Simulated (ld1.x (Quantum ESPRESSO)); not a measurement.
# An RRKJ potential for tellurium, from input to tests

Task: generate the file, and judge it by its errors in other configurations, its logarithmic derivatives, its ghosts and its cutoff.

Program: ld1.x (Quantum ESPRESSO) 7.5. Reference atom: PBEsol, scalar-relativistic, spherical and spin-unpolarised. All values are calculated.

### 1 Starting point

Typed settings, in words:

* element: tellurium (Te, Z = 52)
* type: norm-conserving RRKJ (Kleinman–Bylander form)
* frozen core: [Kr]
* valence charge: 16
* reference configuration: 4d10 5s1.75 5p4.25
* partial waves: 5s (bound): rc 1.60 bohr; 5p (bound): rc 1.60 bohr; 4d (bound): rc 1.05 bohr
* local potential: all-electron potential smoothed inside 1.25 bohr (lloc = -2)
* core correction: not asked for

An earlier all-electron run gives the scale for the radii.

All-electron outer shells of the reference configuration (PBEsol, scalar-relativistic, ld1.x):

| shell | level (eV) | outermost node (bohr) | outermost maximum (bohr) |
| --- | --- | --- | --- |
| 4s | -164.51 | 0.38 | 0.70 |
| 4p | -114.59 | 0.38 | 0.74 |
| 4d | -41.93 | 0.36 | 0.81 |
| 5s | -15.34 | 0.91 | 1.80 |
| 5p | -6.11 | 1.00 | 2.17 |

### 2 Generation

The input, Te.in:

```
 &input
   title='Te', zed=52., rel=1, dft='PBESOL', iswitch=3,
   config='[Kr] 4d10 5s1.75 5p4.25',
   nld=3, rlderiv=1.75, eminld=-5.0, emaxld=5.0, deld=0.02
 /
 &inputp
   pseudotype=2, tm=.false., lloc=-2, rcloc=1.25,
   nlcc=.false.,
   file_pseudopw='Te.UPF', file_wfcaegen='ae.wfc', file_wfcncgen='nc.wfc', file_beta='beta', file_chi='chi'
 /
3
5S  1  0   1.75   0.00  1.60  1.60  0.0
5P  2  1   4.25   0.00  1.60  1.60  0.0
4D  3  2  10.00   0.00  1.05  1.05  0.0
 &test
   configts(1)='4d10 5s1.75 5p4.25'
 /
```

The run is started by

```
ld1.x < Te.in > Te.out
```

Output in Te.out (without the banner and most projector matrices):

```text
     Program LD1 v.7.5
     --------------------------- All-electron run ----------------------------

     Te
     scalar relativistic calculation

     atomic number is 52.00
     dft =PBESOL   lsd =0 sic =0 latt =0  beta=0.20 tr2=1.0E-14
     Exchange-correlation= PBESOL
                           (   1   4  10   8   0   0   0)
     mesh =1245 r(mesh) =  99.36066 a.u. xmin = -7.00 dx = 0.01250
     1 Ry =  13.60569312 eV, c = 137.03599908

     n l     nl                  e(Ry)          e(Ha)          e(eV)
     1 0     1S 1( 2.00)     -2323.5595     -1161.7798    -31613.6382
     2 0     2S 1( 2.00)      -356.3588      -178.1794     -4848.5087
     2 1     2P 1( 6.00)      -319.9524      -159.9762     -4353.1745
     3 0     3S 1( 2.00)       -70.9196       -35.4598      -964.9106
     3 1     3P 1( 6.00)       -59.0874       -29.5437      -803.9244
     4 0     4S 1( 2.00)       -12.0909        -6.0454      -164.5049
     4 1     4P 1( 6.00)        -8.4221        -4.2111      -114.5891
     3 2     3D 1(10.00)       -41.1856       -20.5928      -560.3592
     4 2     4D 1(10.00)        -3.0818        -1.5409       -41.9300
     5 0     5S 1( 1.75)        -1.1278        -0.5639       -15.3447
     5 1     5P 1( 4.25)        -0.4490        -0.2245        -6.1089

     final scf error:  2.9E-15 reached in  25 iterations

     Etot =  -13583.004691 Ry,   -6791.502346 Ha, -184806.193516 eV

     Ekin =   14230.801320 Ry,    7115.400660 Ha,  193619.915656 eV
     Encl =  -32863.166285 Ry,  -16431.583143 Ha, -447126.155528 eV
     Eh   =    5394.523968 Ry,    2697.261984 Ha,   73396.237647 eV
     Exc  =    -345.163693 Ry,    -172.581847 Ha,   -4696.191291 eV

     normalization and overlap integrals

     s(1S/1S) =  1.000000  <r> =   0.0278  <r2> =    0.0010  r(max) =   0.0178
     s(2S/2S) =  1.000000  <r> =   0.1199  <r2> =    0.0169  r(max) =   0.1014
     s(2P/2P) =  1.000000  <r> =   0.1048  <r2> =    0.0134  r(max) =   0.0810
     s(3S/3S) =  1.000000  <r> =   0.3223  <r2> =    0.1187  r(max) =   0.2934
     s(3P/3P) =  1.000000  <r> =   0.3204  <r2> =    0.1191  r(max) =   0.2861
     s(4S/4S) =  1.000000  <r> =   0.7647  <r2> =    0.6610  r(max) =   0.7038
     s(4P/4P) =  1.000000  <r> =   0.8212  <r2> =    0.7692  r(max) =   0.7399
     s(3D/3D) =  1.000000  <r> =   0.2969  <r2> =    0.1044  r(max) =   0.2372
     s(4D/4D) =  1.000000  <r> =   0.9720  <r2> =    1.1112  r(max) =   0.8076
     s(5S/5S) =  1.000000  <r> =   2.0781  <r2> =    4.9060  r(max) =   1.7972
     s(5P/5P) =  1.000000  <r> =   2.6499  <r2> =    8.1369  r(max) =   2.1679

     ------------------------ End of All-electron run ------------------------

     --------------------- Generating NC pseudopotential ---------------------

      Generating local potential from pseudized AE potential:
      Matching radius rcloc =   1.2500
      Enforcing V''(0)=0 (lloc=-2)

      Local pseudo, rcloc= 1.251 Estimated cut-off energy=    20.28 Ry

      Wfc   5S  rcut= 1.606  Estimated cut-off energy=       46.92 Ry
      This function has    0 nodes for 0 < r <    1.606

      Wfc   5P  rcut= 1.606  Estimated cut-off energy=       64.99 Ry
      This function has    0 nodes for 0 < r <    1.606

      Wfc   4D  rcut= 1.050  Estimated cut-off energy=      211.89 Ry
      This function has    0 nodes for 0 < r <    1.050

     ------------------- End of pseudopotential generation -------------------

     [... the all-electron block is printed once more ...]


     Computing logarithmic derivative in   1.74199
     Message from routine run_pseudo:
     Warning: convergence not achieved
     Computing logarithmic derivative in   1.74199
     Computing the partial wave expansion
     R is outside the sphere for l=    0 j= 0.00
     R is outside the sphere for l=    1 j= 0.00
     R is outside the sphere for l=    2 j= 0.00

     ---------------------- Testing the pseudopotential ----------------------

     Te
     scalar relativistic calculation

     atomic number is 52.00   valence charge is 16.00
     dft =PBESOL   lsd =0 sic =0 latt =0  beta=0.20 tr2=1.0E-14
     mesh =1245 r(mesh) =  99.36066 xmin = -7.00 dx = 0.01250

     n l     nl             e AE (Ry)        e PS (Ry)    De AE-PS (Ry)
     3 2     4D   1(10.00)       -3.08180       -3.08182        0.00002
     1 0     5S   1( 1.75)       -1.12782       -1.12782        0.00001
     2 1     5P   1( 4.25)       -0.44900       -0.44899       -0.00000

     eps = 9.9E-12  iter =201

     Etot =  -13583.004691 Ry,   -6791.502346 Ha, -184806.193516 eV
     Etotps =  -188.550360 Ry,     -94.275180 Ha,   -2565.358340 eV

     Ekin =     128.744522 Ry,      64.372261 Ha,    1751.658457 eV
     Encl =    -416.956353 Ry,    -208.478177 Ha,   -5672.980185 eV
     Ehrt =     159.896691 Ry,      79.948346 Ha,    2175.505316 eV
     Ecxc =     -19.624536 Ry,      -9.812268 Ha,    -267.005419 eV
     Epseu=     -40.610684 Ry,     -20.305342 Ha,    -552.536508 eV

     ---------------------- End of pseudopotential test ----------------------
```

Run time: 3.1 s. Hardware: 1 thread of Neoverse-V2, shared host. (Generation and the later configuration tests together.)

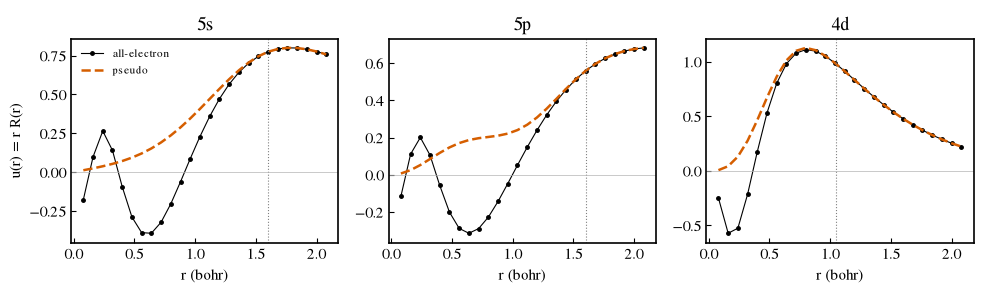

All-electron and pseudo partial waves (5s, 5p, 4d), with the matching radii dotted. The curves join 26 sampled radii, too few to resolve the innermost nodes.

### 3 Configuration tests

The input, Te.test.in:

```
 &input
   title='Te', zed=52., rel=1, dft='PBESOL', iswitch=2,
   config='[Kr] 4d10 5s1.75 5p4.25'
 /
 &test
   file_pseudo='Te.UPF', nconf=8,
   configts(1)='4d10 5s1.75 5p4.25',
   configts(2)='4d10 5s2 5p4',
   configts(3)='4d10 5s2 5p3',
   configts(4)='4d10 5s2 5p2',
   configts(5)='4d10 5s2 5p4.3',
   configts(6)='4d10 5s2 5p1',
   configts(7)='4d9 5s2 5p4',
   configts(8)='4d10 5s2 5p0'
 /
```

The run is started by

```
ld1.x < Te.test.in > Te.test.out
```

Te.test.out, the pseudopotential blocks, each with the warnings that came before it:

```text
     Warning: convergence not achieved
     ---------------------- Testing the pseudopotential ----------------------

     Te
     scalar relativistic calculation

     atomic number is 52.00   valence charge is 16.00
     dft =PBESOL   lsd =0 sic =0 latt =0  beta=0.20 tr2=1.0E-14
     mesh =1245 r(mesh) =  99.36066 xmin = -7.00 dx = 0.01250

     n l     nl             e AE (Ry)        e PS (Ry)    De AE-PS (Ry)
     3 2     4D   1(10.00)       -3.08180       -3.08182        0.00002
     1 0     5S   1( 1.75)       -1.12782       -1.12782        0.00001
     2 1     5P   1( 4.25)       -0.44900       -0.44899       -0.00000

     eps = 9.1E-12  iter =201

     Etot =  -13583.004691 Ry,   -6791.502346 Ha, -184806.193515 eV
     Etotps =  -188.550360 Ry,     -94.275180 Ha,   -2565.358340 eV

     Ekin =     128.744522 Ry,      64.372261 Ha,    1751.658457 eV
     Encl =    -416.956353 Ry,    -208.478177 Ha,   -5672.980185 eV
     Ehrt =     159.896691 Ry,      79.948346 Ha,    2175.505316 eV
     Ecxc =     -19.624536 Ry,      -9.812268 Ha,    -267.005419 eV
     Epseu=     -40.610684 Ry,     -20.305342 Ha,    -552.536508 eV

     ---------------------- End of pseudopotential test ----------------------

     Warning: convergence not achieved
     ---------------------- Testing the pseudopotential ----------------------

     Te
     [...]
     n l     nl             e AE (Ry)        e PS (Ry)    De AE-PS (Ry)
     3 2     4D   1(10.00)       -3.05666       -3.05861        0.00195
     1 0     5S   1( 2.00)       -1.11363       -1.11393        0.00030
     2 1     5P   1( 4.00)       -0.43862       -0.43878        0.00017

     eps = 2.2E-11  iter =201

     Etot =  -13583.173909 Ry,   -6791.586954 Ha, -184808.495841 eV
     Etotps =  -188.719608 Ry,     -94.359804 Ha,   -2567.661070 eV
     dEtot_ae =      -0.169218 Ry
     dEtot_ps =      -0.169248 Ry,   Delta E=       0.000030 Ry

     [...]
     ---------------------- End of pseudopotential test ----------------------

     Warning: convergence not achieved
     ---------------------- Testing the pseudopotential ----------------------

     Te
     [...]
     n l     nl             e AE (Ry)        e PS (Ry)    De AE-PS (Ry)
     3 2     4D   1(10.00)       -3.72087       -3.71424       -0.00663  !
     1 0     5S   1( 2.00)       -1.72772       -1.72587       -0.00185
     2 1     5P   1( 3.00)       -1.00816       -1.00709       -0.00107

     eps = 3.0E-11  iter =201

     Etot =  -13582.457072 Ry,   -6791.228536 Ha, -184798.742778 eV
     Etotps =  -188.002984 Ry,     -94.001492 Ha,   -2557.910903 eV
     dEtot_ae =       0.547619 Ry
     dEtot_ps =       0.547377 Ry,   Delta E=       0.000243 Ry

     [...]
     ---------------------- End of pseudopotential test ----------------------

     Warning: convergence not achieved
     ---------------------- Testing the pseudopotential ----------------------

     Te
     [...]
     n l     nl             e AE (Ry)        e PS (Ry)    De AE-PS (Ry)
     3 2     4D   1(10.00)       -4.47959       -4.46280       -0.01679  !
     1 0     5S   1( 2.00)       -2.41080       -2.40590       -0.00490
     2 1     5P   1( 2.00)       -1.64323       -1.64085       -0.00238

     eps = 4.3E-11  iter =201

     Etot =  -13581.136391 Ry,   -6790.568195 Ha, -184780.773992 eV
     Etotps =  -186.683759 Ry,     -93.341879 Ha,   -2539.961933 eV
     dEtot_ae =       1.868301 Ry
     dEtot_ps =       1.866601 Ry,   Delta E=       0.001699 Ry

     [...]
     ---------------------- End of pseudopotential test ----------------------

     Warning: convergence not achieved
     ---------------------- Testing the pseudopotential ----------------------

     Te
     [...]
     n l     nl             e AE (Ry)        e PS (Ry)    De AE-PS (Ry)
     3 2     4D   1(10.00)       -2.88044       -2.88423        0.00379
     1 0     5S   1( 2.00)       -0.94720       -0.94786        0.00066
     2 1     5P   1( 4.30)       -0.28440       -0.28476        0.00036

     eps = 2.3E-12  iter =201

     Etot =  -13583.282113 Ry,   -6791.641056 Ha, -184809.968027 eV
     Etotps =  -188.827917 Ry,     -94.413958 Ha,   -2569.134688 eV
     dEtot_ae =      -0.277421 Ry
     dEtot_ps =      -0.277557 Ry,   Delta E=       0.000135 Ry

     [...]
     ---------------------- End of pseudopotential test ----------------------

     Warning: convergence not achieved
     ---------------------- Testing the pseudopotential ----------------------

     Te
     [...]
     n l     nl             e AE (Ry)        e PS (Ry)    De AE-PS (Ry)
     3 2     4D   1(10.00)       -5.31472       -5.29256       -0.02216  !
     1 0     5S   1( 2.00)       -3.14526       -3.13838       -0.00688  !
     2 1     5P   1( 1.00)       -2.32733       -2.32671       -0.00061

     eps = 1.1E-10  iter =201

     Etot =  -13579.155171 Ry,   -6789.577586 Ha, -184753.818130 eV
     Etotps =  -184.704018 Ry,     -92.352009 Ha,   -2513.026184 eV
     dEtot_ae =       3.849520 Ry
     dEtot_ps =       3.846342 Ry,   Delta E=       0.003177 Ry

     [...]
     ---------------------- End of pseudopotential test ----------------------

     Warning: convergence not achieved
     ---------------------- Testing the pseudopotential ----------------------

     Te
     [...]
     n l     nl             e AE (Ry)        e PS (Ry)    De AE-PS (Ry)
     3 2     4D   1( 9.00)       -4.20259       -4.12986       -0.07273  !
     1 0     5S   1( 2.00)       -1.88874       -1.85218       -0.03657  !
     2 1     5P   1( 4.00)       -1.11519       -1.10082       -0.01437  !

     eps = 4.7E-09  iter =201

     Etot =  -13579.558180 Ry,   -6789.779090 Ha, -184759.301342 eV
     Etotps =  -185.126243 Ry,     -92.563122 Ha,   -2518.770853 eV
     dEtot_ae =       3.446511 Ry
     dEtot_ps =       3.424117 Ry,   Delta E=       0.022394 Ry

     [...]
     ---------------------- End of pseudopotential test ----------------------

     Warning: convergence not achieved
     ---------------------- Testing the pseudopotential ----------------------

     Te
     [...]
     n l     nl             e AE (Ry)        e PS (Ry)    De AE-PS (Ry)
     3 2     4D   1(10.00)       -6.21503       -6.21083       -0.00420
     1 0     5S   1( 2.00)       -3.91848       -3.91751       -0.00098
     2 1     5P   1( 0.00)       -3.04816       -3.06299        0.01482  !

     eps = 9.0E-11  iter =201

     Etot =  -13576.470756 Ry,   -6788.235378 Ha, -184717.294797 eV
     Etotps =  -182.013841 Ry,     -91.006920 Ha,   -2476.424459 eV
     dEtot_ae =       6.533935 Ry
     dEtot_ps =       6.536520 Ry,   Delta E=      -0.002584 Ry

     [...]
     ---------------------- End of pseudopotential test ----------------------
```

Energies count from the reference configuration 4d10 5s1.75 5p4.25; the error is all-electron less pseudo. A star marks tests that logged a warning.

| valence configuration | charge | ΔE all-electron (eV) | error AE − PS (meV) |
| --- | --- | --- | --- |
| 4d10 5s2 5p4 * | 0 | -2.302 | +0.4 |
| 4d10 5s2 5p3 * | +1 | 7.451 | +3.3 |
| 4d10 5s2 5p2 * | +2 | 25.420 | +23 |
| 4d10 5s2 5p4.3 * | -0.3 | -3.775 | +1.8 |
| 4d10 5s2 5p1 * | +3 | 52.375 | +43 |
| 4d9 5s2 5p4 * | +1 | 46.892 | +305 |
| 4d10 5s2 5p0 * | +4 | 88.899 | -35 |

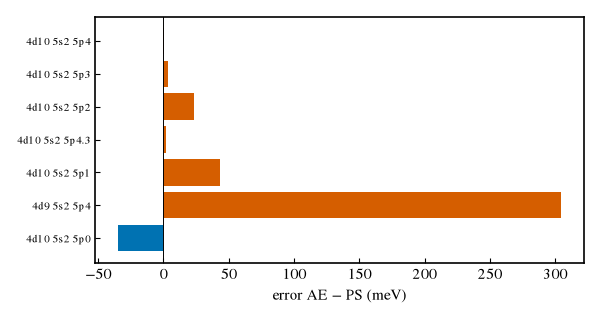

Error of the potential in each test configuration.

### 4 Scattering by logarithmic derivatives

Taken from the files of the generation run. The phase is arctan(r·u′/u) with u = r·R, unwrapped, with energies in Ry. A pole is an energy at which the radial function vanishes at the test radius. The pseudo phase is shifted by a multiple of π to meet the all-electron one at the reference energy. Levels narrower than the energy grid can be missing from the poles. The last column is the largest difference on the grid between −1 and +1 Ry.

| channel | radius (bohr) | reference (Ry) | poles AE | poles PS | window around the reference with phases within 0.05 rad (Ry) | largest difference near zero (rad) |
| --- | --- | --- | --- | --- | --- | --- |
| s | 1.74 | -1.13 | none | -3.51 | above -3.0 | 0.004 |
| p | 1.74 | -0.45 | none | 1.18 | below 0.2 | 0.962 |
| d | 1.74 | -3.08 | -2.50 | -2.50 | below 3.0 | 0.007 |

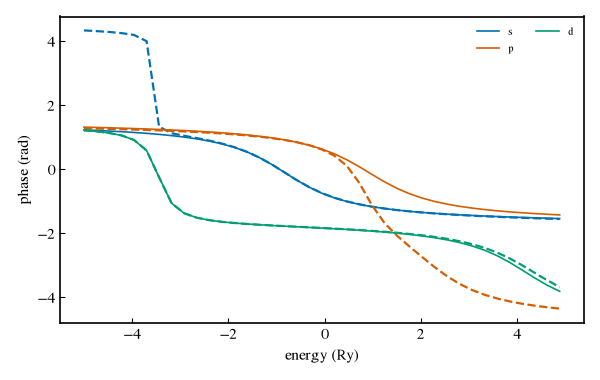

Phases by channel: all-electron solid, pseudo dashed.

### 5 Plane-wave convergence, by spherical Bessel functions

A separate test, outside the generator: the pseudo-atom's Hamiltonian at the reference potential is diagonalised in spherical Bessel functions j_l(qr) that vanish at 20 bohr, with q² up to the cutoff.

All-electron valence levels (Ry): 5s -1.1278, 5p -0.4490, 4d -3.0818. The lowest levels of each channel (Ry) by cutoff; the last column sums, over occupied levels, occupation times the distance from the level at 400 Ry. A positive value at high cutoff is not a bound level.

```csv
cutoff (Ry),s #1,s #2,p #1,d #1,f #1,Σ f·Δε (mRy)
8,-1.1030,-0.0467,-0.3973,-0.1226,0.1135,29856.7
15,-1.3800,-1.1018,-0.4214,-0.6041,0.1135,24941.4
25,-3.1354,-1.1238,-0.4243,-1.4307,0.1135,16624.4
40,-3.5389,-1.1277,-0.4439,-2.4499,0.1135,6342.2
55,-3.5425,-1.1278,-0.4488,-2.9001,0.1135,1819.5
70,-3.5444,-1.1278,-0.4489,-3.0436,0.1135,383.6
100,-3.5448,-1.1279,-0.4490,-3.0801,0.1135,18.1
140,-3.5448,-1.1279,-0.4490,-3.0811,0.1135,8.2
200,-3.5448,-1.1279,-0.4490,-3.0818,0.1135,1.5
230,-3.5448,-1.1279,-0.4490,-3.0818,0.1135,0.9
300,-3.5448,-1.1279,-0.4490,-3.0819,0.1135,0.3
400,-3.5448,-1.1279,-0.4490,-3.0819,0.1135,0.0
```

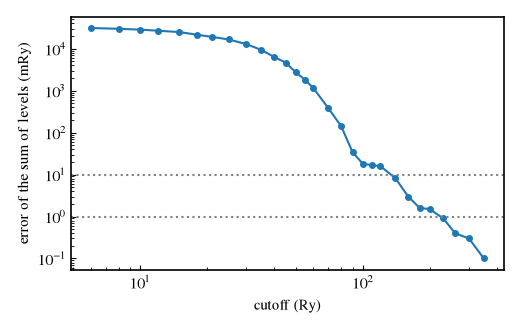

Occupation-weighted error of the valence levels against the cutoff; the dotted lines mark 10 and 1 mRy.

The sum stays within 10 mRy from 140 Ry and within 1 mRy from 230 Ry. The sum leaves out empty levels, which can need more. Ghost test: ghost state, bound below the all-electron valence or empty levels of the same l: s at -48.2 eV.

### 6 What came out

| quantity | value |
| --- | --- |
| cutoffs for 10 and 1 mRy, occupied levels | 140 Ry and 230 Ry |
| bound ghosts | s at -48.23 eV |
| largest test error (AE − PS) | +305 meV, for 4d9 5s2 5p4 (one of 8 tests with a warning) |
| largest phase difference near zero energy, channels read | 0.962 rad |

What this shows: It has a bound ghost (s), a state that the atom doesn't have, and that rules the file out. By total energies transferability is poor: the largest error is 305 meV on 46.9 eV, for 4d9 5s2 5p4. That test lies far up in energy; among those under 40 eV, nearer to bonding, the largest error is 23 meV. By its cutoff, 140 Ry for the looser tolerance, it is very hard. The slowest occupied level is 4d: taken alone it needs 140 Ry to come within 1 mRy, against 50 Ry for 5p. Near zero energy the largest phase difference among the channels read is 0.96 rad, in the p channel. The pseudo curves have poles with no partner nearby in the atom's: s at -3.51 Ry, p at 1.18 Ry. At positive energy that is a spurious or a displaced resonance. All of this concerns the isolated atom, not yet a solid.
